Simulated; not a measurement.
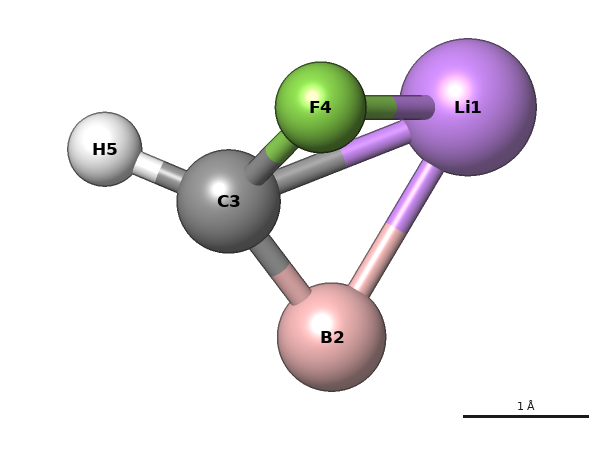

The view is orthographic, and the bar gives the scale. Computed geometry: PBE0-D4/def2-TZVP optimisation. No frequency run is at hand to confirm it as a minimum.

Give an XYZ file in the frame of the picture: x to the right, y up, z towards the viewer, origin at the mean of the atomic positions.

```xyz
5
CHBFLi
Li   1.42   0.59  -0.46
B    0.33  -1.25  -0.48
C   -0.50  -0.17   0.03
F    0.24   0.58   1.01
H   -1.49   0.25  -0.10
```

The PBE0-D4/def2-TZVP run behind this (5 atoms in its input) took 14 s of wall time on 2 threads of Intel Xeon Platinum 8259CL. The host was shared with other jobs. The program was a development build.
